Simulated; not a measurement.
System: CH$_{3}$FGaO (charge +1).

```yaml
atoms:
  - { symbol: C, position_ang: [-0.3867, -0.9407, -0.8692] }
  - { symbol: F, position_ang: [0.7995, -0.3554, 1.7855] }
  - { symbol: Ga, position_ang: [-0.2053, 0.9525, 1.3004] }
  - { symbol: O, position_ang: [-0.7491, 0.1557, -0.4331] }
  - { symbol: H, position_ang: [0.3032, -1.5886, -0.2924] }
  - { symbol: H, position_ang: [-0.7691, -1.2632, -1.8553] }
  - { symbol: H, position_ang: [-0.7802, 2.3167, 1.6243] }
```

Geometry: r2SCAN-D4/def2-SVP.

Computed with an electronic-structure code, isolated molecule in a Gaussian basis; Kohn-Sham density functional theory, functional PBE0.

What will maps of the electron density and electron localisation function show?

Answer. C–O (1.23 Å): ρ is about 3.2 e/Å³ halfway; the ELF peaks at about 0.85 between the atoms, as expected for a polar covalent bond.
Ga–F (1.72 Å): ρ at the midpoint is about 0.99 e/Å³; the ELF peaks at about 0.80 in the valence shell of F, 0.5 Å from its nucleus, and is about 0.20 at the midpoint.
Ga–O (1.98 Å): the density is about 0.58 e/Å³ at the midpoint; the ELF peaks at about 0.90 in the valence shell of O, 0.6 Å from its nucleus, and is about 0.25 at the midpoint.
C–H (1.11 Å): ρ at the midpoint is about 2.2 e/Å³; the ELF climbs to about 1 towards the hydrogen, as it does in any bond to H (a covalent bond by its length).

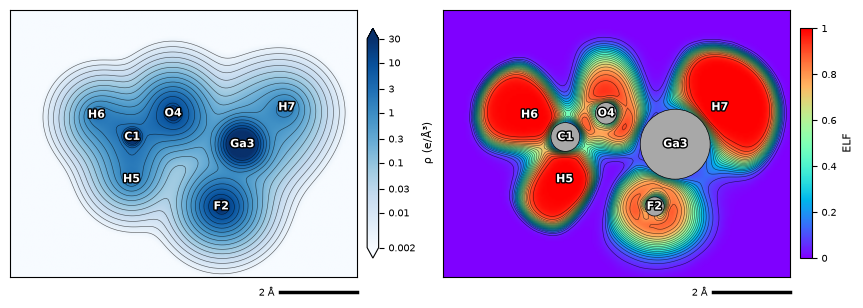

Computed electron density and electron localisation function on the molecular plane, in this order. Grey discs cover the atomic cores in the ELF map. 

Time and hardware: the run behind this (7 atoms in its input) took 5.4 s on 2 threads of Intel Xeon Platinum 8259CL (Skylake/Cascade Lake). The command was `dft run input.yaml --threads 2 --pin off --max-ram 4350MiB --events-out events.jsonl --progress --plain --runs-dir runs`. The host was shared, so the time is rough. The program was a development build.
